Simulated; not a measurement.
# ZnGaAsSe (zincblende [110] superlattice) (Pmm2): band gap by G0W0 on LDA

How far does one-shot GW move the LDA gap of ZnGaAsSe (zincblende [110] superlattice) (Pmm2)?

Program: an electronic-structure code. Level of theory: LDA, then G0W0 on it, plane waves, PAW. Results are calculated unless marked as measured.

The structure was built from a prototype and need not be the compound's stable phase.

### Step 1. The starting structure

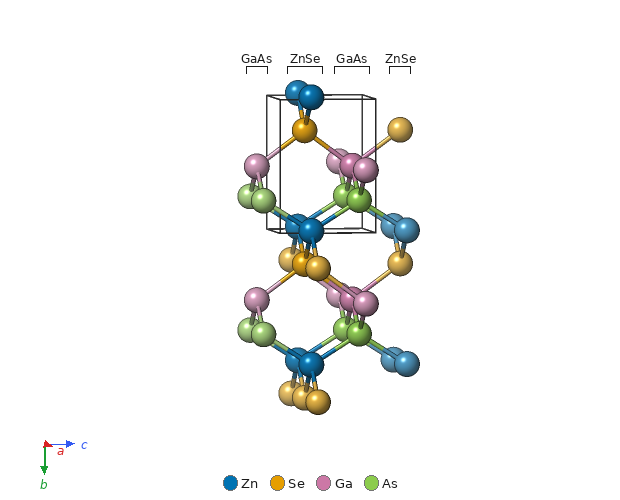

The starting structure, seen from the side, with the c axis across the page (zinc blue, selenium orange, gallium pink, arsenic green). 1×2×1 cells are drawn. Some periodic images of atoms are drawn too.

The structure was relaxed with LDA. The runs that relaxed it are not among those shown.

The logs state that the PAW files were generated under PBE.

### Step 2. Bands along the symmetry lines

Levels along a band path and on the mesh show where this functional puts the band edges.

This step: DFT, LDA, plane waves, PAW; PAW set soft_1.

input.yaml reads:

```yaml
crystal:
  lattice:
    - [3.9505104482, 0.0, 0.0]
    - [0.0, 5.5491390833, 0.0001737521]
    - [0.0, 0.0001228615, 4.0037667313]
  atoms:
    - { symbol: Zn, position: [0.0, -0.0165961102, 0.2499566618] }
    - { symbol: Se, position: [0.5, 0.2475216495, 0.2500336111] }
    - { symbol: Ga, position: [0.5, 0.5139893716, 0.7500325306] }
    - { symbol: As, position: [0.0, 0.7550850892, 0.7499771965] }
kpoints:
  mp_grid: { grid: [6, 4, 6] }
  band_path:
    path:
      - [0.0, 0.0, 0.0]
      - [0.5, 0.0, 0.0]
      - [0.5, -0.5, 0.0]
      - [0.0, -0.5, 0.0]
      - [0.0, 0.0, 0.0]
      - [0.0, -0.5, 0.5]
      - [0.5, -0.5, 0.5]
      - [0.5, 0.0, 0.0]
      - [0.5, 0.0, 0.5]
      - [0.0, 0.0, 0.5]
      - [0.0, 0.0, 0.0]
    npoints: 10
hamiltonian:
  xc: lda
  pseudopotentials: { kind: paw, paw: { folder: soft_1 }, xc_functional: pbe }
scf:
  occupations: { method: fermi_dirac, width: 0.02 }
  n_extra_bands: 5
output:
  eigenvalues: true
  write_density: true
  write_potential: true
  elf: true
  volumetric_format: npy
```

Started as:

```bash
dft run input.yaml --threads 4 --pin off --max-ram 17510MiB --backend cpu --events-out ev --progress --plain --runs-dir out
```

Numbers of over 12 decimals in the logs are rounded to 6 here.

Log:

```text
scf.n_extra_bands = 5 over 28 filled bands (N_el = 56.0): the run solves 33 bands
Engine: dft, aarch64-unknown-linux-gnu
Pseudopotentials: kind: paw
Pseudopotential: Zn, paw, valence charge 12, recommended cutoff 420 eV (normal), soft_1/Zn.paw
Pseudopotential: Se, paw, valence charge 16, recommended cutoff 420 eV (normal), soft_1/Se.paw
Pseudopotential: Ga, paw, valence charge 13, recommended cutoff 420 eV (normal), soft_1/Ga.paw
Pseudopotential: As, paw, valence charge 15, recommended cutoff 420 eV (normal), soft_1/As.paw
Functional definition: SPW92
  exchange = slater_x
  correlation = pw_c
Crystal: 4 atoms, lattice volume = 87.770 Å³
Basis set: ecut = 420 eV, 1719 PW (Γ)
Bands: 33, of which v1, the nominal top of the filled ones, is band 28 counted from 1 (27 counted from 0)
Symmetry: 2 space group operations
Space group: Pm (ITA 6), of the structure as read, at distance tolerance 4.4e-5 Å
k-points: 56 of 144 (time reversal used)
Non-local potential: Zn, projectors of the file, l = 0: 2, l = 1: 2, l = 2: 3, l = 3: 1
Non-local potential: Se, projectors of the file, l = 0: 2, l = 1: 2, l = 2: 3, l = 3: 1
Non-local potential: Ga, projectors of the file, l = 0: 2, l = 1: 2, l = 2: 3, l = 3: 1
Non-local potential: As, projectors of the file, l = 0: 2, l = 1: 2, l = 2: 3, l = 3: 1
PAW form: soft (Blöchl's): semilocal exchange-correlation on the pseudo side does not see the compensation charge
PAW frozen core: Zn, regenerated for the run's functional, and the local potential with it (the file was generated under x = pbe(κ = 0.804, μ = 0.219515), c = pbe(β = 0.066725))
PAW frozen core: Se, regenerated for the run's functional, and the local potential with it (the file was generated under x = pbe(κ = 0.804, μ = 0.219515), c = pbe(β = 0.066725))
PAW frozen core: Ga, regenerated for the run's functional, and the local potential with it (the file was generated under x = pbe(κ = 0.804, μ = 0.219515), c = pbe(β = 0.066725))
PAW frozen core: As, regenerated for the run's functional, and the local potential with it (the file was generated under x = pbe(κ = 0.804, μ = 0.219515), c = pbe(β = 0.066725))
PAW one-centre angular grid: Zn, 590 points (default); XC on 64 Gauss nodes
PAW one-centre angular grid: Se, 590 points (default); XC on 64 Gauss nodes
PAW one-centre angular grid: Ga, 590 points (default); XC on 64 Gauss nodes
PAW one-centre angular grid: As, 590 points (default); XC on 64 Gauss nodes
Initial density: superposition of atomic densities (chi_scale 0.1, normalization cell, long waves kept (reshape's long-wave potential 0.06 eV rms))
Initial wavefunctions: pseudopotential atomic-orbital guess
Functional: x = slater, c = lda
SCF iter   1: F=—  HF=-17113.191159 eV  |F-HF|=—  |Δ(HF+E_count)|=         —  Δρ=5.50e-2  dr2=4.07e0  ethr=3.10e-3  ⟨swp⟩=6.1  Hψ=7827  notcnv=0
preconditioner: auto → Resta (q_TF=auto, 2.531 Å⁻¹)  ε∞=4.3  [insulator: Δε(μ)=0.476 eV  Ē_g=13.183 eV  σ=0.020 eV  W_gap=1.00  n_scr=28 (ndim 8)  ℏωp=23.8 eV  f_vac=0.013  D(μ)=0.00/eV (n_scr^D=0)  ε∞_Penn≈4.3]
SCF iter   2: F=—  HF=-17112.154090 eV  |F-HF|=—  |Δ(HF+E_count)|=    1.04e0  Δρ=2.31e-2  dr2=6.67e-1  ethr=3.10e-3  ⟨swp⟩=3.0  Hψ=3364  notcnv=0  defer=54
SCF iter   3: F=—  HF=-17111.928968 eV  |F-HF|=—  |Δ(HF+E_count)|=   2.25e-1  Δρ=1.28e-2  dr2=1.18e-1  ethr=1.19e-3  ⟨swp⟩=3.0  Hψ=4285  notcnv=0  defer=54
SCF iter   4: F=—  HF=-17111.882911 eV  |F-HF|=—  |Δ(HF+E_count)|=   4.61e-2  Δρ=5.38e-3  dr2=1.83e-2  ethr=2.10e-4  ⟨swp⟩=3.0  Hψ=3235  notcnv=0  defer=54
SCF iter   5: F=—  HF=-17111.880975 eV  |F-HF|=—  |Δ(HF+E_count)|=   1.94e-3  Δρ=1.67e-3  dr2=2.72e-3  ethr=3.27e-5  ⟨swp⟩=3.1  Hψ=3847  notcnv=0  defer=54
SCF iter   6: F=—  HF=-17111.880121 eV  |F-HF|=—  |Δ(HF+E_count)|=   8.54e-4  Δρ=5.41e-4  dr2=2.82e-4  ethr=4.86e-6  ⟨swp⟩=2.0  Hψ=3579  notcnv=0  defer=54
SCF iter   7: F=—  HF=-17111.880160 eV  |F-HF|=—  |Δ(HF+E_count)|=   3.91e-5  Δρ=3.61e-4  dr2=8.17e-5  ethr=5.03e-7  ⟨swp⟩=2.0  Hψ=2825  notcnv=0  defer=54
SCF iter   8: F=—  HF=-17111.880143 eV  |F-HF|=—  |Δ(HF+E_count)|=   1.68e-5  Δρ=1.16e-4  dr2=1.02e-5  ethr=1.46e-7  ⟨swp⟩=2.0  Hψ=2800  notcnv=0  defer=54
SCF iter   9: F=—  HF=-17111.880146 eV  |F-HF|=—  |Δ(HF+E_count)|=   2.41e-6  Δρ=2.19e-5  dr2=5.88e-7  ethr=1.82e-8  ⟨swp⟩=2.0  Hψ=3017  notcnv=0  defer=54
SCF iter  10: F=—  HF=-17111.880146 eV  |F-HF|=—  |Δ(HF+E_count)|=   5.15e-8  Δρ=1.19e-5  dr2=7.71e-8  ethr=1.79e-10  ⟨swp⟩=10.4  Hψ=7627  notcnv=0
SCF iter  11: F=-17111.880146 eV  HF=-17111.880146 eV  |F-HF|=1.05e-9  |Δ(HF+E_count)|=   1.50e-8  Δρ=6.47e-6  dr2=2.39e-8  ethr=1.38e-10  ⟨swp⟩=3.1  Hψ=5135  notcnv=0
SCF 1 converged in 11 iterations: F = -17111.880146 eV  dr2 = 2.39e-8
  greatest PAW one-centre occupation: 1.000 electrons in one spin orbital (limit 2), on the Se atom at site 1 (counted from 0), in its partial waves of l = 2
NSCF: frozen V_eff on 101 k-points
SCF converged after 11 iterations
Free energy (F): -17111.880146 eV
Harris-Foulkes:  -17111.880146 eV  (|F-HF|=1.05e-9)
Internal energy: -17111.880141 eV  (E = F + TS)
E sigma→0 (E₀):  -17111.880143 eV
Entropy (-TS):   -0.000004 eV (-0.001 meV/atom)
Fermi energy:    7.773042 eV
--- Per-component energies (eV) ---
  E_band       = -713.053445
  E_kinetic    = 471.882162
  E_local      = -8418.868576  (includes V_loc(G=0)·N_el)
  E_nonlocal   = -10.574857
  E_hartree    = 4330.984032
  E_xc         = -296.936342
  E_vxc        = -274.068305  (∫ρ·V_xc dr)
  E_paw        = -7717.878763  (= ΣΔE_a)
  E_vpaw       = -1143.391046  (= ΣTr[D̂ρ^β])
  E_aug_tail   = -0.000843  (compensation charges beyond the density's cutoff)
  E_ewald      = -5478.065167
  E_core_change = 7.578214  (= ΣΔE_core)
  E_smearing   = -0.000004  (= −TS)
  E_closure    = 0.000000  (closes the sum)
  Σ components = -17111.880146   (vs F -17111.880146, Δ=0.00e0)
--- Band table (eV; the first three rows and the last of 56) ---
  k-point 0: bands = [... 24 lower, 4.7496, 7.2639, 7.3342, 7.6307, 7.9964, 9.3132, 9.9690, 11.7729, ... 1 higher]
  k-point 1: bands = [... 24 lower, 4.9328, 5.8812, 6.7453, 7.2301, 9.2936, 9.7038, 11.0862, 11.8331, ... 1 higher]
  k-point 2: bands = [... 24 lower, 4.1060, 5.4189, 5.4612, 6.8824, 10.0043, 10.7030, 12.4051, 12.6139, ... 1 higher]
  k-point 55: bands = [... 24 lower, 3.6323, 3.7656, 4.3502, 4.7396, 11.5857, 11.6805, 12.8610, 13.1235, ... 1 higher]
```

It took 10 s on 4 threads of Arm Neoverse V1, shared host; peak memory 0.54 GiB; 39 s of CPU time.

Reading the cycles: dr2 is the Hartree energy of the density residual (eV), the measure of convergence; HF is the Harris–Foulkes estimate of the energy, which meets the free energy F at convergence.

This step gave:

- filled bands: 28
- gap: 0.2826 eV
- valence top at: Γ
- conduction bottom at: D
- least direct gap: 0.3657 eV

Over mesh and path the gap is 0.283 eV, from k = Γ to k = (0.500, -0.500, 0.000). The least direct gap found is 0.366 eV, at k = Γ.

The electronic bands at the labelled points (eV, zero at the top of the highest nominally filled band):

| point | band 25 | band 26 | band 27 | band 28 | band 29 | band 30 | band 31 | band 32 |
| --- | --- | --- | --- | --- | --- | --- | --- | --- |
| Γ | -2.88 | -0.37 | -0.30 | 0.00 | 0.37 | 1.68 | 2.34 | 4.14 |
| Z | -3.81 | -2.77 | -2.51 | -0.39 | 1.87 | 4.07 | 4.92 | 5.34 |
| D | -2.48 | -1.85 | -0.78 | -0.28 | 0.28 | 2.38 | 4.20 | 4.95 |
| B | -2.83 | -2.12 | -1.55 | -1.04 | 2.03 | 2.19 | 3.52 | 3.96 |
| Γ | -2.88 | -0.37 | -0.30 | 0.00 | 0.37 | 1.68 | 2.34 | 4.14 |
| A | -1.69 | -1.34 | -1.16 | -1.07 | 1.20 | 1.67 | 4.67 | 5.04 |
| E | -4.00 | -3.87 | -3.28 | -2.89 | 3.96 | 4.05 | 5.23 | 5.49 |
| Z | -3.81 | -2.77 | -2.51 | -0.39 | 1.87 | 4.07 | 4.92 | 5.34 |
| C2 | -3.40 | -3.27 | -2.31 | -2.17 | 1.27 | 1.60 | 2.19 | 2.68 |
| Y2 | -3.62 | -3.21 | -1.77 | -1.13 | 2.70 | 3.57 | 4.96 | 5.62 |
| Γ | -2.88 | -0.37 | -0.30 | 0.00 | 0.37 | 1.68 | 2.34 | 4.14 |

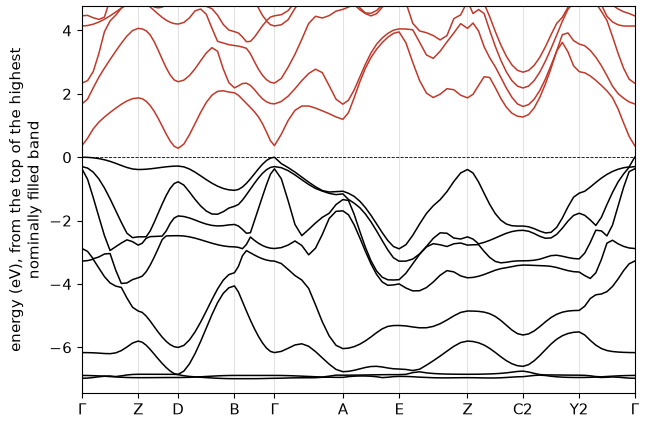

Electronic bands along the path; lines of filled and empty bands in two colours.

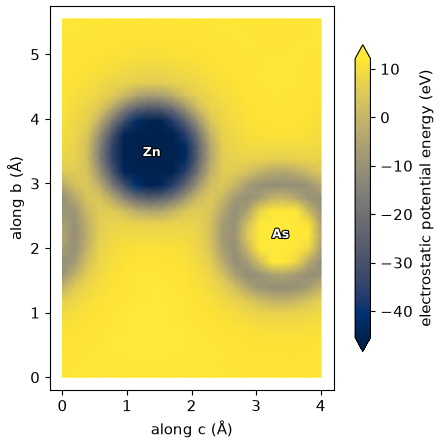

Electrostatic potential energy in the cb plane at fractional x = 0.000, with atoms of Zn and As within 0.2 Å of it. With pseudopotentials it is smooth inside the atoms' cores, unlike the true potential. The map starts off the cell's origin, so that atoms lie inside it.

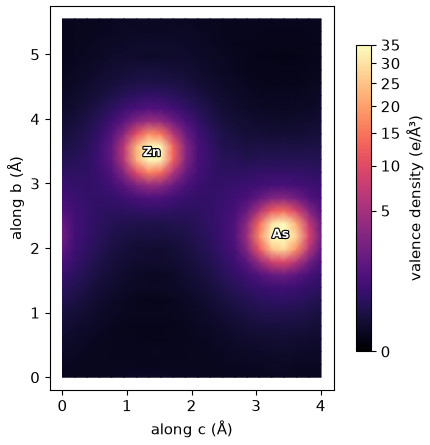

Valence density in the cb plane at fractional x = 0.000, with atoms of Zn and As within 0.2 Å of it. It is the smooth field of the valence electrons, not physical close to the nuclei. The map starts off the cell's origin, so that atoms lie inside it. The colour scale is stretched toward low values.

### Step 3. G0W0 on the 4×4×4 mesh

G0W0 replaces the xc potential by a self-energy built once from the orbitals of the start. Levels are corrected in the window of bands that the input names, at points of the mesh.

This step: G0W0 on LDA, plane waves, PAW; PAW set soft_1.

input.yaml, the sections that differ from step 2:

```yaml
kpoints:
  mp_grid: { grid: [4, 4, 4] }
scf:
  occupations: { method: fixed }
gw:
  n_empty_bands: 170
  ecut_chi: 90.0
  qp_bands: [v2, c2]
  qp_kpoints: band_edges
  screening: { model: contour_deformation }
# crystal, hamiltonian: as in step 2
# output: removed
```

Log:

```text
[...]
Crystal: 4 atoms, lattice volume = 87.770 Å³
Basis set: ecut = 420 eV, 1719 PW (Γ)
Bands: 34, of which v1, the nominal top of the filled ones, is band 28 counted from 1 (27 counted from 0)
Symmetry: 2 space group operations
[...]
k-points: 30 of 64 (time reversal used)
[...]
SCF iter   1: F=—  HF=-17113.116257 eV  |F-HF|=—  |Δ(HF+E_count)|=         —  Δρ=5.52e-2  dr2=4.07e0  ethr=3.10e-3  ⟨swp⟩=4.0  Hψ=3785  notcnv=0  defer=113
[...]
SCF iter  11: F=-17111.802351 eV  HF=-17111.802351 eV  |F-HF|=1.77e-9  |Δ(HF+E_count)|=   1.58e-8  Δρ=6.05e-6  dr2=2.01e-8  ethr=1.18e-10  ⟨swp⟩=3.2  Hψ=2805  notcnv=0
SCF 1 converged in 11 iterations: F = -17111.802351 eV  dr2 = 2.01e-8
[...]
NSCF: frozen V_eff on 30 k-points
G₀W₀ screening: q 1/30
[... further progress lines ...]
SCF converged after 11 iterations
Free energy (F): -17111.802351 eV
[...]
Internal energy: -17111.802351 eV  (E = F + TS)
E sigma→0 (E₀):  -17111.802351 eV
Fermi energy:    7.644033 eV
[...]
--- Band table (eV; the first three rows and the last of 30) ---
  k-point 0: bands = [... 24 lower, 4.7596, 7.2726, 7.3485, 7.6440, 8.0024, 9.3142, 9.9729, 11.7756, ... 2 higher]
  k-point 1: bands = [... 24 lower, 4.9265, 5.1576, 6.1443, 7.1022, 9.7302, 10.2091, 11.9542, 12.0854, ... 2 higher]
  k-point 2: bands = [... 24 lower, 4.0121, 4.4290, 5.8727, 6.5101, 10.3356, 11.2049, 12.5957, 13.2570, ... 2 higher]
  k-point 29: bands = [... 24 lower, 3.6361, 3.7740, 4.3584, 4.7462, 11.5958, 11.6840, 12.8671, 13.1239, ... 2 higher]
--- G₀W₀: contour deformation, 8 samples at zero and on the imaginary axis and 1 off it, 64 q-points, 170 empty bands' worth ---
  eigenvalues of the whole cell's RPA ε∞ on this k-mesh (on a slab, of 1 + 4πα/V) = 24.8289, 32.3038, 92.0239; static W/v taken at q = 0 is 0.017401
  gw.qp_kpoints: band_edges: 10 of 30 stored k-points solved, in 1 pass; an edge of the gap read off the rows below is read off those points alone
    valence top: of the k-points left out ik 3 came nearest to being solved in a further pass, in band 28 (counted from 1, as in the quasiparticle table): it holds the edge there only if its correction is more favourable than any solved in that band by at least 0.527 eV; those differ by 0.047 eV
    conduction bottom: of the k-points left out ik 3 came nearest to being solved in a further pass, in band 29 (counted from 1, as in the quasiparticle table): it holds the edge there only if its correction is more favourable than any solved in that band by at least 0.892 eV; those differ by 0.329 eV
  `?` marks the rows in doubt; gw_qp.tsv's column doubts and the gw_qp event give each row's grounds
    ik  band        ε_KS         Σx   Σc(E_QP)       V_xc       Z   E_QP_lin       E_QP  E_QP is
     0    27      7.3485   -19.3435     1.7524   -17.3848  0.7285     7.1370     7.1422  root
     0    28      7.6440   -19.0513     1.7426   -17.0941  0.7278     7.4237     7.4294  root
     0    29      8.0024   -11.1974    -3.4406   -15.1979  0.7429     8.5964     8.5623  root ?
     0    30      9.3142    -7.6739    -3.8847   -11.8457  0.7465     9.6158     9.6013  root
     9    27      6.4838   -17.4640     1.6370   -15.6449  0.7237     6.2978     6.3017  root
     9    28      6.5711   -17.1622     1.6942   -15.2511  0.7240     6.3482     6.3542  root
     9    29      8.8311   -10.4212    -3.7975   -14.7853  0.7418     9.4330     9.3977  root ?
     9    30      9.3072    -8.8312    -4.0489   -13.4238  0.7468     9.8860     9.8509  root ?
    10    27      6.3261   -18.0181     1.8037   -15.9955  0.7206     6.1012     6.1072  root
    10    28      7.5129   -18.6231     1.7810   -16.6191  0.7265     7.2834     7.2899  root
    10    29      9.0480    -9.3432    -3.8393   -13.6223  0.7363     9.5125     9.4878  root
    10    30     10.7176    -9.0455    -4.2011   -13.7405  0.7385    11.2427    11.2116  root
    13    27      6.7803   -18.6444     1.7230   -16.7210  0.7253     6.5751     6.5799  root
    13    28      7.2297   -18.1316     1.8379   -16.0573  0.7240     6.9855     6.9932  root
    13    29      8.8841    -9.5516    -3.8245   -13.8674  0.7386     9.4059     9.3754  root
    13    30     10.5464    -8.2810    -4.1762   -12.8848  0.7401    10.9973    10.9741  root
    15    27      5.4698   -18.2320     2.3803   -15.5634  0.7098     5.1671     5.1815  root
    15    28      5.6724   -16.3176     1.8937   -14.1837  0.7137     5.4241     5.4322  root
    15    29     10.1220    -9.0403    -3.9630   -13.4127  0.7384    10.5529    10.5315  root
    15    30     10.1775    -7.9320    -4.0519   -12.3265  0.7429    10.5558    10.5201  root
    18    27      6.3012   -18.0206     1.9352   -15.8513  0.7198     6.0596     6.0671  root
    18    28      6.4047   -18.1373     1.8865   -16.0188  0.7214     6.1656     6.1727  root
    18    29     10.3090   -10.0189    -4.1850   -14.7647  0.7297    10.9055    10.8698  root ?
    18    30     10.8390    -8.4710    -4.3424   -13.3076  0.7358    11.3641    11.3332  root
    20    27      5.1278   -18.5126     2.2761   -15.9846  0.7125     4.8668     4.8758  root
    20    28      7.2549   -17.8216     1.8603   -15.7167  0.7234     7.0021     7.0104  root
    20    29      9.5092    -9.2187    -4.2134   -13.9433  0.7281    10.0541    10.0204  root ?
    20    30     11.6999    -8.6027    -4.4259   -13.5088  0.7321    12.2098    12.1802  root
    22    27      5.3328   -17.4633     2.4118   -14.7547  0.7074     5.0197     5.0360  root
    22    28      5.4664   -15.9936     2.0382   -13.6941  0.7082     5.1949     5.2052  root
    22    29      8.9013    -7.3748    -3.6973   -11.3098  0.7502     9.1467     9.1389  root
    22    30      9.2378    -9.7349    -3.6790   -13.7855  0.7416     9.6293     9.6094  root ?
    23    27      5.8713   -17.9372     2.0075   -15.6899  0.7155     5.6234     5.6315  root
    23    28      7.3080   -17.9581     1.8605   -15.8546  0.7241     7.0569     7.0650  root
    23    29      8.8630   -10.0357    -3.8132   -14.3445  0.7351     9.3896     9.3586  root
    23    30     11.0154    -9.6807    -4.3269   -14.5960  0.7345    11.6402    11.6038  root ?
    27    27      6.8647   -18.5212     1.7936   -16.5008  0.7256     6.6312     6.6380  root
    27    28      7.3635   -18.1095     1.8637   -16.0046  0.7244     7.1143     7.1223  root
    27    29      7.9182    -9.7977    -3.6046   -13.8981  0.7431     8.4443     8.4140  root
    27    30     10.0182    -9.3516    -4.1797   -14.1324  0.7438    10.6541    10.6192  root ?
```

It took 2.9 min on 4 threads; peak memory 0.99 GiB.

This step gave:

| Property | Result |
| --- | --- |
| bands summed | 198 |
| RPA ε∞ on this mesh (eigenvalues) | 24.83, 32.30, 92.02 |
| plane waves in the screening matrix | 161 |
| q-points in the mesh | 64 |
| G0W0 gap over the corrected points | 0.9846 eV |
| k of the valence top | 0, 0, 0 |
| k of the conduction bottom | -0.5, -0.5, 0 |
| starting gap on the mesh | 0.2742 eV |
| Z at the valence top | 0.7278 |
| Z at the conduction bottom | 0.7431 |
| least direct G0W0 gap over the corrected points | 1.133 eV |

Over 10 of 30 irreducible mesh points the G0W0 gap is 0.985 eV, from k = Γ to k = (-0.500, -0.500, 0.000). The LDA gap of this run on the mesh is 0.274 eV. The two states that bound the G0W0 gap lie that far apart at the start, so the correction of the gap is 0.985 − 0.274 = +0.711 eV. The start of this run differs from the step before in mesh (6×4×6 and 4×4×4) and occupations. The program marks 8 of the 40 corrected levels as in doubt (Σc rises), neither edge state among them.

Labels follow the order of the start: v1 is the top filled band, c1 the lowest empty one; levels that stay degenerate share a row, the window can cut a multiplet, doubted levels are not marked in this list, bands outside the window were not corrected, and the list may be a part of the corrected levels. Levels before and after the correction, in eV, zero at the valence-band top of each column:

|  | conduction bottom | valence top |
| --- | --- | --- |
| Kohn-Sham | 0.27 | 0.00 |
| G0W0 | 0.98 | 0.00 |

|  | level | occupation | energy (eV) |
| --- | --- | --- | --- |
| Kohn-Sham | Γ v2 | 2 | -0.296 |
| Kohn-Sham | Γ v1 | 2 | 0.000 |
| Kohn-Sham | Γ c1 | 0 | 0.358 |
| Kohn-Sham | Γ c2 | 0 | 1.670 |
| Kohn-Sham | (-0.5 -0.5 0) v2 | 2 | -0.779 |
| Kohn-Sham | (-0.5 -0.5 0) v1 | 2 | -0.281 |
| Kohn-Sham | (-0.5 -0.5 0) c1 | 0 | 0.274 |
| Kohn-Sham | (-0.5 -0.5 0) c2 | 0 | 2.374 |
| G0W0 | Γ v2 | 2 | -0.287 |
| G0W0 | Γ v1 | 2 | 0.000 |
| G0W0 | Γ c1 | 0 | 1.133 |
| G0W0 | Γ c2 | 0 | 2.172 |
| G0W0 | (-0.5 -0.5 0) v2 | 2 | -0.791 |
| G0W0 | (-0.5 -0.5 0) v1 | 2 | -0.307 |
| G0W0 | (-0.5 -0.5 0) c1 | 0 | 0.985 |
| G0W0 | (-0.5 -0.5 0) c2 | 0 | 3.190 |

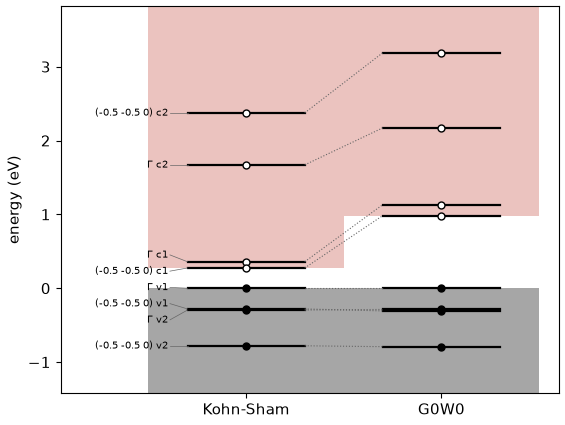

Levels before and after the correction. Shaded: valence and conduction bands. Filled marks are occupied levels, open marks empty ones.

The parts of the quasiparticle energy for the two states that bound the G0W0 gap, in eV on the run's own scale (QP = start + Σx + Σc − Vxc, with Σc at the quasiparticle energy):

| edge | k | band | start | Σx | Σc | Vxc | Z | QP |
| --- | --- | --- | --- | --- | --- | --- | --- | --- |
| valence top | Γ | 28 | 7.644 | −19.051 | 1.743 | −17.094 | 0.728 | 7.429 |
| conduction bottom | (-0.500, -0.500, 0.000) | 29 | 7.918 | −9.798 | −3.605 | −13.898 | 0.743 | 8.414 |

(Continued in part 2 of 2.)

[Paths, hosts, dates, memory and timing lines, banners, echoed tables and standing remarks are left out of the program output.]

[Logs are printed without paths, hosts, clocks, repeated set-up lines and the standing remarks that a program may print on its own settings, such as how far it seeks lower states.]

[Runs of the session that timed out or met a known fault of the program may be left out.]

[Cells called generated may have been cut or substituted from an entry of the Crystallography Open Database or the Materials Project.]

[Hosts, paths, dates, database ids (printed as entryN), source tags and the programs' standing remarks are cut or masked in the printed files.]

[Where an RPA ε∞ is given, it is that of the G0W0 mesh and is not shown converged in it. Names of k-points follow the symmetry that the program found, which can be lower than the space group named. Band edges on a path are those of the sampled points; other points can move an edge, and change direct to indirect where valleys lie close.]

[Hybrid gaps are those of their k-mesh and are not shown converged in it.]
